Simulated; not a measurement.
# TiRhO3: one candidate of a structure search

Where does this trial cell of TiRhO3 go when cell and atoms are let free?

Computed with an electronic-structure code (DFT PBE, scalar-relativistic, plane waves, PAW, unless a step's input says otherwise).

## (1) The system as given

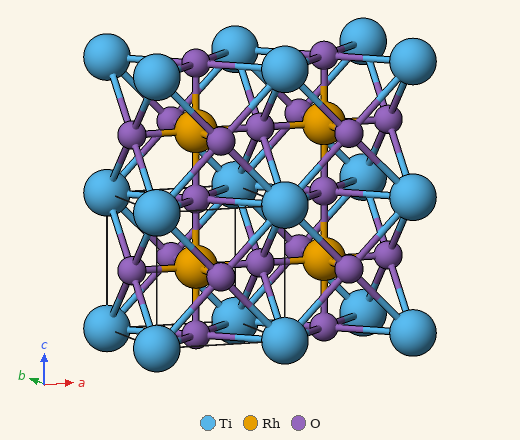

The starting structure, seen slightly off an axis (titanium blue, rhodium amber, oxygen purple). 2×1×2 cells are drawn. Atoms on the faces are drawn again on the opposite ones.

Structure file:

```cif
data_structure
_symmetry_space_group_name_H-M 'Pm-3m'
_symmetry_Int_Tables_number 221
_cell_length_a 3.6780
_cell_length_b 3.6780
_cell_length_c 3.6780
_cell_angle_alpha 90.000
_cell_angle_beta 90.000
_cell_angle_gamma 90.000
_cell_volume 49.75
loop_
_atom_site_label
_atom_site_type_symbol
_atom_site_symmetry_multiplicity
_atom_site_Wyckoff_symbol
_atom_site_fract_x
_atom_site_fract_y
_atom_site_fract_z
_atom_site_occupancy
Ti1 Ti 1 a 0.00000 0.00000 0.00000 1
Rh1 Rh 1 b 0.50000 0.50000 0.50000 1
O1 O 3 c 0.00000 0.50000 0.50000 1
```

The cell is invented: species swapped into a database cell of DyBPd3 (Pm-3m, No. 221), with Ti on the Dy sites, Rh on the B sites and O on the Pd sites. The dimensions are guesses.

## (2) A first look at the guess

File input.yaml:

```yaml
crystal:
  lattice:
    - [3.6779733, 0.0, 0.0]
    - [0.0, 3.6779733, 0.0]
    - [0.0, 0.0, 3.6779733]
  atoms:
    - { symbol: Ti, position: [0.0, 0.0, 0.0], spin: 1.0 }
    - { symbol: Rh, position: [0.5, 0.5, 0.5], spin: 1.0 }
    - { symbol: O, position: [0.0, 0.5, 0.5] }
    - { symbol: O, position: [0.5, 0.0, 0.5] }
    - { symbol: O, position: [0.5, 0.5, 0.0] }
basis:
  ecutwfc: 420
kpoints:
  mp_grid: { grid: [6, 6, 6] }
hamiltonian:
  xc: pbe
scf:
  occupations: { method: gaussian, width: 0.1 }
  lower_state_search: "off"
output:
  forces: true
  stress: true
  eigenvalues: true
  populations: true
magnetization:
  spin_polarized: true
```

The run is started by

```
> dft run input.yaml --threads 1 --pin off --max-ram 2048MiB --backend cpu --events-out ev --progress --plain --runs-dir out
```

The log of the run, cut to the lines that bear on the results:

```text
Warning: RAYON_NUM_THREADS=1 ignored (pool sized by the plan → 1); use --threads N
[...]
Pseudopotentials: kind: paw
Pseudopotential: Ti, paw, valence charge 12, recommended cutoff 420 eV (normal), Ti.paw
Pseudopotential: Rh, paw, valence charge 17, recommended cutoff 420 eV (normal), Rh.paw
Pseudopotential: O, paw, valence charge 6, recommended cutoff 420 eV (normal), O.paw
Functional definition: PBE
[...]
Crystal: 5 atoms, lattice volume = 49.754 Å³
Basis set: ecut = 420 eV, 949 PW (Γ), exchange–correlation on 50×50×50 points (8 copies of the dense FFT grid, shifted against one another)
Bands: 30, of which v1, the nominal top of the filled ones, is band 24 counted from 1 (23 counted from 0)
Symmetry: 48 space group operations
[...]
  atom   1  Ti    -0.00000000    -0.00000000     0.00000000
  atom   2  Rh     0.00000000     0.00000000     0.00000000
  atom   3  O      0.00000000     0.00000000    -0.00000000
  atom   4  O      0.00000000    -0.00000000    -0.00000000
  atom   5  O      0.00000000     0.00000000     0.00000000
[...]
--- Stress (GPa, compression-positive) ---
       38.482759       0.000000      -0.000000
        0.000000      38.482759       0.000000
       -0.000000       0.000000      38.482759
  P = ⅓ Tr σ = 38.4828 GPa (384.828 kbar)
--- Band table (eV; the first three rows and the last of 40) ---
[...]
--- Löwdin populations: 5 sites ---
  site symbol       q [e]    m [muB]
     0     Ti     10.8510     1.3571
     1     Rh     15.7682    -0.2393
     2      O      6.7221    -0.0848
     3      O      6.7221    -0.0848
     4      O      6.7221    -0.0848
  spilling = 0.004566 (of n_electrons = 47.000000)
```

It took 4.5 s on 1 thread of Intel Xeon 6975P-C (Granite Rapids), shared host; peak memory 0.38 GiB.

Per atom:

```tsv
atom	moment in the atom's sphere (μB)	Löwdin electrons
Ti1	1.14	10.85
Rh2	-0.21	15.77
O3	-0.06	6.72
O4	-0.06	6.72
O5	-0.06	6.72
```

The Löwdin counts miss 0.21 of the 47 electrons, which the atomic orbitals do not span, so they are no charges.

Read-out: pressure 38.5 GPa, largest force 0.00 eV/Å, gap on this mesh none (metal). A guess like this is first relaxed loosely on the coarse mesh.

## (3) A loose first relaxation

input.yaml, as its differences from that of step 2:

```diff
@@ -27 +27,6 @@
   spin_polarized: true
+relax:
+  adjacent_minimum: "off"
+  f_tol: 0.04
+  max_steps: 70
+  cell: { stress_tol: 0.4 }
```

The run is started by

```
> dft run input.yaml --threads 1 --pin off --max-ram 2048MiB --backend cpu --events-out ev --progress --plain --runs-dir out
```

The log of the run:

```text
Warning: RAYON_NUM_THREADS=1 ignored (pool sized by the plan → 1); use --threads N
Engine: dft, x86_64-unknown-linux-gnu
[... 5 set-up lines as earlier in the session ...]
  parameter kappa = 0.804
  parameter beta = 0.06672455060314922
  exchange = pbe_x(kappa = kappa, mu = beta*pi^2/3)
  correlation = pbe_c(beta = beta)
Crystal: 5 atoms, lattice volume = 49.754 Å³
Basis set: ecut = 420 eV, 949 PW (Γ), exchange–correlation on 50×50×50 points (8 copies of the dense FFT grid, shifted against one another)
Bands: 30, of which v1, the nominal top of the filled ones, is band 24 counted from 1 (23 counted from 0)
[... 1 set-up line as earlier in the session ...]
Space group: Pm-3m (ITA 221), of the structure as read, at distance tolerance 3.7e-5 Å
Magnetic group: BNS 221.92 (UNI 1594), of the structure as read, at distance tolerance 3.7e-5 Å
k-points: 20 of 216
Non-local potential: Ti, projectors of the file, l = 0: 3, l = 1: 2, l = 2: 3, l = 3: 1
Non-local potential: Rh, projectors of the file, l = 0: 3, l = 1: 2, l = 2: 2, l = 3: 1
Non-local potential: O, projectors of the file, l = 0: 2, l = 1: 2, l = 2: 1
PAW form: soft (Blöchl's): semilocal exchange-correlation on the pseudo side does not see the compensation charge
PAW one-centre angular grid: Ti, 590 points (default); XC on 64 Gauss nodes
PAW one-centre angular grid: Rh, 590 points (default); XC on 64 Gauss nodes
PAW one-centre angular grid: O, 110 points (default); XC on 64 Gauss nodes
Initial density: superposition of atomic densities (chi_scale 0.1, normalization cell, long waves kept (reshape's long-wave potential 0.00 eV rms))
Starting moments: Σ|m| = 2 μB on 2 of 5 sites
Initial wavefunctions: pseudopotential atomic-orbital guess
Functional: x = pbe(κ = 0.804, μ = 0.2195149727645171), c = pbe(β = 0.06672455060314922)
SCF iter   1: F=—  HF=-10608.140608 eV  |F-HF|=—  |Δ(HF+E_count)|=         —  Δρ=2.98e-1 (↑2.98e-1 ↓1.68e-1)  dr2=1.95e2  dr2_m=2.15e0  M=2.942 μB ∫|m|=2.947 μB  β_m=0.30  ethr=3.10e-3  ⟨swp⟩=4.9  Hψ=4047  notcnv=0
preconditioner: auto → Kerker (q_TF=auto, 2.703 Å⁻¹)  [metal: Δε(μ)=0.022 eV  Ē_g=9.165 eV  σ=0.100 eV  W_gap=0.12  n_scr=18 (ndim 8)  ℏωp=29.3 eV  f_vac=0.000  D(μ)=5.41/eV (n_scr^D=80)]
spin=Collinear: Kerker preconditioning applied to the charge; magnetization (m = ρ↑ − ρ↓) channel mixes plain (no charge-response kernel on spin).
SCF iter   2: F=—  HF=-10606.460241 eV  |F-HF|=—  |Δ(HF+E_count)|=    1.68e0  Δρ=1.58e-1 (↑1.58e-1 ↓1.20e-1)  dr2=4.31e1  dr2_m=1.62e0  M=0.108 μB ∫|m|=0.204 μB  β_m=0.30  ethr=3.10e-3  ⟨swp⟩=4.0  Hψ=2968  notcnv=0  defer=39
SCF iter   3: F=—  HF=-10601.700559 eV  |F-HF|=—  |Δ(HF+E_count)|=    4.76e0  Δρ=1.03e-1 (↑1.03e-1 ↓8.25e-2)  dr2=2.03e1  dr2_m=5.99e-1  M=0.319 μB ∫|m|=0.406 μB  β_m=0.30  ethr=3.10e-3  ⟨swp⟩=3.0  Hψ=2749  notcnv=0  defer=49
SCF iter   4: F=—  HF=-10601.314500 eV  |F-HF|=—  |Δ(HF+E_count)|=   3.86e-1  Δρ=1.47e-1 (↑1.47e-1 ↓6.83e-2)  dr2=3.94e1  dr2_m=9.15e-1  M=2.056 μB ∫|m|=2.072 μB  β_m=0.30  ethr=3.10e-3  ⟨swp⟩=3.1  Hψ=2742  notcnv=0  defer=34
SCF iter   5: F=—  HF=-10600.176406 eV  |F-HF|=—  |Δ(HF+E_count)|=    1.14e0  Δρ=4.33e-2 (↑4.33e-2 ↓3.82e-2)  dr2=2.99e0  dr2_m=1.84e-1  M=0.693 μB ∫|m|=0.905 μB  β_m=0.30  ethr=3.10e-3  ⟨swp⟩=5.4  Hψ=7826  notcnv=0  defer=11
automatic band count: the SCF goes on with 35 bands, as 30 were too few: the levels above may hold too much charge
SCF iter   6: F=—  HF=-10600.563525 eV  |F-HF|=—  |Δ(HF+E_count)|=   3.87e-1  Δρ=6.62e-2 (↑6.62e-2 ↓4.53e-2)  dr2=9.37e0  dr2_m=2.61e-1  M=0.374 μB ∫|m|=0.570 μB  β_m=0.30  ethr=3.10e-3  ⟨swp⟩=2.0  Hψ=1926  notcnv=0  defer=67
SCF iter   7: F=—  HF=-10600.130322 eV  |F-HF|=—  |Δ(HF+E_count)|=   4.33e-1  Δρ=2.65e-2 (↑2.51e-2 ↓2.65e-2)  dr2=1.93e0  dr2_m=4.08e-2  M=0.639 μB ∫|m|=0.882 μB  β_m=0.30  ethr=3.10e-3  ⟨swp⟩=2.0  Hψ=1462  notcnv=0  defer=66
SCF iter   8: F=—  HF=-10600.044512 eV  |F-HF|=—  |Δ(HF+E_count)|=   8.58e-2  Δρ=2.00e-2 (↑1.33e-2 ↓2.00e-2)  dr2=8.33e-1  dr2_m=2.32e-2  M=0.671 μB ∫|m|=0.986 μB  β_m=0.30  ethr=3.10e-3  ⟨swp⟩=1.7  Hψ=1500  notcnv=0  defer=83
Mixer restart at iter 8: flushing history
spin-set hold released at iteration 8 (site moments contracting): the magnetisation degrees of freedom join the quasi-Newton model from the next iteration; the mixer history was flushed
SCF iter   9: F=—  HF=-10599.999008 eV  |F-HF|=—  |Δ(HF+E_count)|=   4.55e-2  Δρ=1.99e-2 (↑1.99e-2 ↓4.34e-3)  dr2=2.26e-1  dr2_m=5.81e-2  M=0.816 μB ∫|m|=1.290 μB  β_m=0.26  ethr=1.77e-3  ⟨swp⟩=2.0  Hψ=1616  notcnv=0  defer=132
SCF iter  10: F=—  HF=-10599.994197 eV  |F-HF|=—  |Δ(HF+E_count)|=   4.81e-3  Δρ=9.00e-3 (↑7.28e-3 ↓9.00e-3)  dr2=9.24e-3  dr2_m=2.85e-2  M=0.788 μB ∫|m|=1.237 μB  β_m=0.06  ethr=4.82e-4  ⟨swp⟩=2.0  Hψ=1747  notcnv=0  defer=134
SCF iter  11: F=—  HF=-10599.999292 eV  |F-HF|=—  |Δ(HF+E_count)|=   5.10e-3  Δρ=9.01e-3 (↑9.01e-3 ↓7.44e-3)  dr2=2.75e-3  dr2_m=2.96e-2  M=0.804 μB ∫|m|=1.308 μB  β_m=0.08  ethr=1.97e-5  ⟨swp⟩=1.0  Hψ=1315  notcnv=0  defer=134
SCF iter  12: F=—  HF=-10600.011022 eV  |F-HF|=—  |Δ(HF+E_count)|=   1.17e-2  Δρ=7.43e-3 (↑7.43e-3 ↓6.12e-3)  dr2=1.63e-3  dr2_m=2.02e-2  M=0.815 μB ∫|m|=1.411 μB  β_m=0.31  ethr=5.85e-6  ⟨swp⟩=2.0  Hψ=1951  notcnv=0  defer=134
SCF iter  13: F=—  HF=-10600.035659 eV  |F-HF|=—  |Δ(HF+E_count)|=   2.46e-2  Δρ=2.90e-3 (↑2.90e-3 ↓1.38e-3)  dr2=1.29e-3  dr2_m=1.92e-3  M=0.861 μB ∫|m|=1.759 μB  β_m=0.61  ethr=3.46e-6  ⟨swp⟩=2.1  Hψ=2510  notcnv=0  defer=133
SCF iter  14: F=—  HF=-10600.038154 eV  |F-HF|=—  |Δ(HF+E_count)|=   2.50e-3  Δρ=2.34e-3 (↑2.34e-3 ↓6.96e-4)  dr2=2.10e-3  dr2_m=9.16e-4  M=0.857 μB ∫|m|=1.834 μB  β_m=0.81  ethr=2.74e-6  ⟨swp⟩=2.0  Hψ=2331  notcnv=0  defer=133
SCF iter  15: F=—  HF=-10600.038304 eV  |F-HF|=—  |Δ(HF+E_count)|=   1.50e-4  Δρ=9.54e-4 (↑9.54e-4 ↓3.48e-4)  dr2=9.60e-5  dr2_m=1.64e-4  M=0.861 μB ∫|m|=1.811 μB  β_m=0.90  ethr=2.74e-6  ⟨swp⟩=1.7  Hψ=1580  notcnv=0  defer=136
SCF iter  16: F=—  HF=-10600.038648 eV  |F-HF|=—  |Δ(HF+E_count)|=   3.44e-4  Δρ=5.62e-4 (↑5.62e-4 ↓3.81e-4)  dr2=2.11e-5  dr2_m=8.79e-5  M=0.861 μB ∫|m|=1.808 μB  β_m=0.95  ethr=2.04e-7  ⟨swp⟩=2.0  Hψ=2157  notcnv=0  defer=136
SCF iter  17: F=—  HF=-10600.039022 eV  |F-HF|=—  |Δ(HF+E_count)|=   3.74e-4  Δρ=2.16e-4 (↑1.51e-4 ↓2.16e-4)  dr2=3.39e-5  dr2_m=7.72e-6  M=0.860 μB ∫|m|=1.815 μB  β_m=0.78  ethr=4.49e-8  ⟨swp⟩=2.3  Hψ=2245  notcnv=0  defer=136
SCF iter  18: F=—  HF=-10600.039032 eV  |F-HF|=—  |Δ(HF+E_count)|=   1.02e-5  Δρ=1.63e-4 (↑1.63e-4 ↓3.52e-5)  dr2=1.65e-5  dr2_m=4.10e-6  M=0.861 μB ∫|m|=1.822 μB  β_m=0.76  ethr=4.49e-8  ⟨swp⟩=2.0  Hψ=2033  notcnv=0  defer=136
SCF iter  19: F=—  HF=-10600.039032 eV  |F-HF|=—  |Δ(HF+E_count)|=   2.87e-7  Δρ=2.73e-5 (↑2.73e-5 ↓9.77e-6)  dr2=4.19e-7  dr2_m=1.19e-7  M=0.860 μB ∫|m|=1.822 μB  β_m=0.88  ethr=3.51e-8  ⟨swp⟩=1.2  Hψ=1265  notcnv=0  defer=136
iter 20 did not close the SCF: its close was put off for a magnetic moment that had not settled (scf_convergence_deferred on its scf_iter line)
SCF iter  20: F=-10600.039033 eV  HF=-10600.039033 eV  |F-HF|=3.91e-9  |Δ(HF+E_count)|=   2.24e-8  Δρ=4.16e-6 (↑4.16e-6 ↓1.88e-6)  dr2=8.29e-9  dr2_m=3.09e-9  M=0.860 μB ∫|m|=1.822 μB  β_m=0.90  ethr=2.13e-10  ⟨swp⟩=7.0  Hψ=5519  notcnv=0
iter 21 did not close the SCF: its close was put off until two iterations running show no level that it waits for move by more than its bar (scf_convergence_deferred on its scf_iter line)
SCF iter  21: F=-10600.039033 eV  HF=-10600.039033 eV  |F-HF|=4.35e-9  |Δ(HF+E_count)|=   3.95e-9  Δρ=2.21e-6 (↑2.21e-6 ↓3.91e-7)  dr2=4.85e-9  dr2_m=5.07e-10  M=0.860 μB ∫|m|=1.822 μB  β_m=0.86  ethr=1.76e-11  ⟨swp⟩=2.0  Hψ=3590  notcnv=0
SCF iter  22: F=-10600.039033 eV  HF=-10600.039033 eV  |F-HF|=1.82e-11  |Δ(HF+E_count)|=  1.33e-10  Δρ=1.55e-7 (↑1.55e-7 ↓1.38e-7)  dr2=2.83e-11  dr2_m=1.31e-12  M=0.860 μB ∫|m|=1.822 μB  ethr=1.03e-11  ⟨swp⟩=1.0  Hψ=2818  notcnv=0
SCF 1 converged in 22 iterations: F = -10600.039033 eV  dr2 = 2.83e-11
relax step   1: F+E_penalty+E_count = -10600.03903252 eV  Δ(F+E_penalty+E_count) = +0.000e0 eV  max|allowed force component| = 2.062e-29 eV/Å  Δτ_max = 0.0000 Å  P = +38.483 GPa  Ω = 49.754 Å³  (22 SCF iters, dr2 threshold 1.00e-7 eV, accepted)
[... from here on, the SCF cycles and remarks between the steps are left out ...]
relax step   2: F+E_penalty+E_count = -10600.77289903 eV  Δ(F+E_penalty+E_count) = -7.339e-1 eV  max|allowed force component| = 9.677e-30 eV/Å  Δτ_max = 0.0000 Å  P = +6.356 GPa  Ω = 55.534 Å³  energy of the carried Pulay correction = -2.702e-2 eV  (12 SCF iters, dr2 threshold 5.00e-7 eV, accepted)
relax step   3: F+E_penalty+E_count = -10600.79705615 eV  Δ(F+E_penalty+E_count) = -2.416e-2 eV  max|allowed force component| = 6.248e-29 eV/Å  Δτ_max = 0.0000 Å  P = +1.075 GPa  Ω = 56.839 Å³  energy of the carried Pulay correction = -3.272e-2 eV  (9 SCF iters, dr2 threshold 5.00e-7 eV, accepted)
relax step   4: F+E_penalty+E_count = -10600.79683229 eV  Δ(F+E_penalty+E_count) = +2.239e-4 eV  max|allowed force component| = 1.346e-29 eV/Å  Δτ_max = 0.0000 Å  P = +0.045 GPa  Ω = 57.112 Å³  energy of the carried Pulay correction = -3.390e-2 eV  (7 SCF iters, dr2 threshold 5.00e-7 eV, accepted)
relax step   5: F+E_penalty+E_count = -10600.86991850 eV  Δ(F+E_penalty+E_count) = -7.309e-2 eV  max|allowed force component| = 1.271e-29 eV/Å  Δτ_max = 0.0000 Å  P = +1.948 GPa  Ω = 57.112 Å³  stress off target by 1.95e0 GPa  SCF on the basis re-selected at this cell (its energy is not comparable with the rows above)  (9 SCF iters)
relax step   6: F+E_penalty+E_count = -10600.87105947 eV  Δ(F+E_penalty+E_count) = -1.141e-3 eV  max|allowed force component| = 3.780e-29 eV/Å  Δτ_max = 0.0000 Å  P = +0.227 GPa  Ω = 57.633 Å³  energy of the carried Pulay correction = -2.371e-3 eV  (7 SCF iters, dr2 threshold 5.00e-7 eV, accepted)
relax step   7: F+E_penalty+E_count = -10600.87362658 eV  Δ(F+E_penalty+E_count) = -2.567e-3 eV  max|allowed force component| = 5.417e-29 eV/Å  Δτ_max = 0.0000 Å  P = +0.237 GPa  Ω = 57.633 Å³  stress off target by 2.37e-1 GPa  SCF on the basis re-selected at this cell (its energy is not comparable with the rows above)  (8 SCF iters)
basis re-selected at this cell: Δ(F+E_penalty+E_count) = -2.567e-3 eV, ΔP = +0.010 GPa vs the last step (what re-selecting the basis moved, of the pressure what is left beyond the Pulay correction that the steps carried, after the strain that the cell walked since its last selection, with what the two solves' SCF thresholds leave and, on support functions, any second-order correction that the steps lacked; it is no measure of the basis error at this ecutwfc). This SCF's stress stands 2.37e-1 GPa from its target on what of the cell is left free (relax.cell.stress_tol is 4.00e-1 GPa) and its largest allowed force component is 5.42e-29 eV/Å (relax.f_tol is 4.00e-2 eV/Å): within both
SCF converged after 8 iterations
Magnetization: 0.8194 μB (23.9097 up, 23.0903 down)
Absolute magnetization: 2.0809 μB (∫|ρ↑−ρ↓|, with the PAW one-centre terms)
Spin contamination: 0.3599 ħ² per cell (⟨S²⟩ above its minimum at these occupations)
Per-site moments (μB) at R_I (Å): [(1.2596917435335744, 1.126678349791949), (-0.2854337975313794, 0.796681901353956), (-0.08593353190655237, 0.796681901353956), (-0.08593353190655227, 0.796681901353956), (-0.08593353190655265, 0.796681901353956)]
Free energy (F): -10600.873627 eV
Harris-Foulkes:  -10600.873627 eV  (|F-HF|=3.47e-10)
Internal energy: -10600.854520 eV  (E = F + TS)
E sigma→0 (E₀):  -10600.864074 eV
Entropy (-TS):   -0.019106 eV (-3.821 meV/atom)
Fermi energy:    12.634915 eV
--- Per-component energies (eV) ---
  E_band       = -393.218350
  E_kinetic    = 1362.849772
  E_local      = -4050.015530  (includes V_loc(G=0)·N_el)
  E_nonlocal   = 511.352257
  E_hartree    = 1504.058635
  E_xc         = -536.600147
  E_vxc        = -677.535255  (∫ρ·V_xc dr)
  E_paw        = -5108.527713  (= ΣΔE_a)
  E_vpaw       = -547.995219  (= ΣTr[D̂ρ^β])
  E_aug_tail   = 0.008028  (compensation charges beyond the density's cutoff)
  E_ewald      = -4283.979822
  E_smearing   = -0.019106  (= −TS)
  E_closure    = 0.000000  (closes the sum)
  Σ components = -10600.873627   (vs F -10600.873627, Δ=0.00e0)
--- Forces (eV/Å), atoms counted from 1 ---
  atom   1  Ti    -0.00000000    -0.00000000     0.00000000
  atom   2  Rh    -0.00000000    -0.00000000    -0.00000000
  atom   3  O      0.00000000    -0.00000000     0.00000000
  atom   4  O     -0.00000000    -0.00000000     0.00000000
  atom   5  O      0.00000000     0.00000000     0.00000000
  max |Σ_I F_I| component: 6.57e-29 eV/Å
--- Stress (GPa, compression-positive) ---
        0.237295      -0.000000       0.000000
       -0.000000       0.237295      -0.000000
        0.000000      -0.000000       0.237295
  P = ⅓ Tr σ = 0.2373 GPa (2.373 kbar)
--- Band table (eV; the first three rows and the last of 40) ---
  k-point 0 ↑: bands = ["-67.0229", "-46.2433", "-34.9532", "-34.9532", "-34.9532", "-22.4501", "-22.4501", "-22.4501", "-7.4184", "-6.3023", "-6.3023", "6.9942", "6.9942", "6.9942", "9.4492", "9.4492", "9.4492", "9.5716", "9.5716", "9.5716", "9.7689", "9.7689", "9.7689", "11.5162", "11.5162", "12.2788", "12.2788", "12.8463", "12.8463", "12.8463", "13.7738", "23.6670", "23.6670", "24.0896", "24.2889"]
[... 3 lines left out ...]
--- Relaxed structure (5 steps of the walk, 5 accepted, 2 SCFs on fresh bases) ---
  F+E_penalty+E_count = -10600.87362658 eV   max|allowed force component| = 5.417e-29 eV/Å   (the final SCF, on the basis selected at the relaxed cell)
  cell:  # Å, volume = 57.6332 Å³
    - [3.862700127776757, -5.175936725540696e-34, 1.2518544638517035e-33]
    - [-5.175936725540696e-34, 3.862700127776757, 8.024708101613482e-36]
    - [1.2518544638517035e-33, 0.0, 3.862700127776757]
  atoms:
    - { symbol: Ti, position: [2.1818288081789313e-35, -9.136408134662124e-37, -1.1127326921653682e-35] }
    - { symbol: Rh, position: [0.49999999999999994, 0.49999999999999994, 0.49999999999999994] }
    - { symbol: O, position: [-4.8000233779751033e-35, 0.49999999999999994, 0.49999999999999994] }
    - { symbol: O, position: [0.49999999999999994, 1.4495525144275002e-35, 0.49999999999999994] }
    - { symbol: O, position: [0.49999999999999994, 0.49999999999999994, 3.0545603314386586e-36] }
--- Löwdin populations: 5 sites ---
  site symbol       q [e]    m [muB]
     0     Ti     10.7757     1.4688
     1     Rh     15.7847    -0.3101
     2      O      6.7424    -0.1117
     3      O      6.7424    -0.1117
     4      O      6.7424    -0.1117
  spilling = 0.004521 (of n_electrons = 47.000000)
```

Wall time 20 s (1 thread of Intel Xeon 6975P-C (Granite Rapids), shared host); peak memory 0.41 GiB.

Relaxation path:

| step | energy from step 1 (eV/cell) | largest force component (eV/Å) | pressure (GPa) | volume (Å³) |
| --- | --- | --- | --- | --- |
| 1 | 0.0000 | 0.0000 | 38.48 | 49.75 |
| 2 | -0.7339 | 0.0000 | 6.36 | 55.53 |
| 3 | -0.7580 | 0.0000 | 1.08 | 56.84 |
| 4 | -0.7578 | 0.0000 | 0.04 | 57.11 |
| 5 | -0.8309 | 0.0000 | 1.95 | 57.11 |
| 6 | -0.8320 | 0.0000 | 0.23 | 57.63 |
| 7 | -0.8346 | 0.0000 | 0.24 | 57.63 |

Step 1 is the start. Steps 5, 7 each repeat the geometry before them on a plane-wave basis chosen anew, so the energy can jump there without any move.

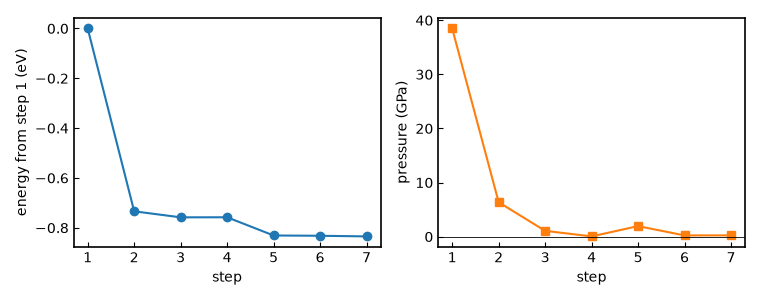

Energy and pressure along the relaxation.

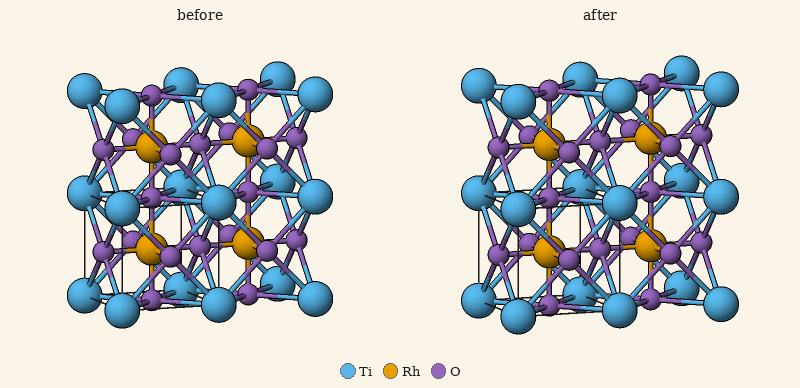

Before and after, at one scale.

|  | before | after | change |
| --- | --- | --- | --- |
| a (Å) | 3.678 | 3.863 | +5.0 % |
| b (Å) | 3.678 | 3.863 | +5.0 % |
| c (Å) | 3.678 | 3.863 | +5.0 % |
| volume (Å³/atom) | 9.95 | 11.53 | +15.8 % |
| shortest distance (Å) | 1.839 | 1.931 | +5.0 % |
| space group (0.01 Å) | Pm-3m | Pm-3m | same |

The run keeps the 48 symmetry operations of the start, so it could not have lowered the symmetry.

Per atom:

```tsv
atom	moment in the atom's sphere (μB)	Löwdin electrons
Ti1	1.26	10.78
Rh2	-0.29	15.78
O3	-0.09	6.74
O4	-0.09	6.74
O5	-0.09	6.74
```

The Löwdin counts miss 0.21 of the 47 electrons, which the atomic orbitals do not span, so they are no charges.

(Part 1 of 3 ends here.)
